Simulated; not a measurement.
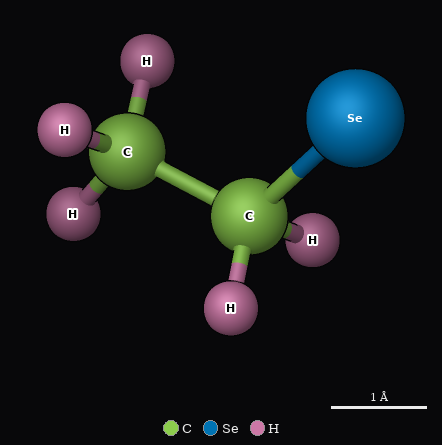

Starting structure of C2H5Se (multiplicity 2). The picture is a ball-and-stick view, seen at a tilt.

The start comes from PBE-D4/def2-SVP.

Method: UKS PBE0-D4/def2-TZVP.

The input:
```yaml
crystal:
  periodic: [false, false, false]
  atoms:
    - {symbol: C, position_ang: [-0.436866, 0.602551, -0.342409]}
    - {symbol: C, position_ang: [0.265730, -0.617054, 0.238848]}
    - {symbol: Se, position_ang: [2.038570, -0.291645, 1.005301]}
    - {symbol: H, position_ang: [-1.430274, 0.323854, -0.755545]}
    - {symbol: H, position_ang: [0.158376, 1.057145, -1.158967]}
    - {symbol: H, position_ang: [-0.594732, 1.381752, 0.429517]}
    - {symbol: H, position_ang: [0.418100, -1.415781, -0.520655]}
    - {symbol: H, position_ang: [-0.326704, -1.097823, 1.048210]}
basis:
  gaussian: {orbitals: def2-TZVP}
magnetization: {spin_polarized: true, initial_magnetization: 1}
hamiltonian: {xc: pbe0, dispersion: d4}
relax: {f_tol: 0.005, max_steps: 150}
```

Where does the relaxation end?

Se3 moves most after the best rigid fit: 0.029 Å. Largest moves by element: Se 0.029 Å, H 0.023 Å, C 0.008 Å. Among the contacts that change: C2–Se3 1.959 → 1.941 Å, C1–H4 1.111 → 1.095 Å, C1–C2 1.523 → 1.513 Å. The energy falls by 0.71 kcal/mol in 3 geometry steps. The largest force component goes from 0.49 to 0.0043 eV/Å.

Step by step:

| step | E − E(0), kcal/mol | largest force component, eV/Å |
| --- | --- | --- |
| 0 | 0.00 | 0.4891 |
| 1 | -0.66 | 0.1355 |
| 2 | -0.71 | 0.0156 |
| 3 | -0.71 | 0.0043 |

Final geometry:

```xyz
8

C    -0.4329    0.5973   -0.3398
C     0.2590   -0.6189    0.2347
Se    2.0138   -0.2813    0.9937
H    -1.4116    0.3243   -0.7470
H     0.1568    1.0428   -1.1427
H    -0.5844    1.3616    0.4244
H     0.4127   -1.3994   -0.5163
H    -0.3213   -1.0833    1.0374
```

Time and hardware: a run of the PBE0-D4/def2-TZVP relaxation behind this (8 atoms in its input) took 25 s (wall time) on 4 threads of Arm Neoverse V2. Command: `dft run in.yaml --threads 4 --pin off --events-out ev --progress --plain --max-ram 10444MiB`. The host was shared with other jobs. The program was a development build.
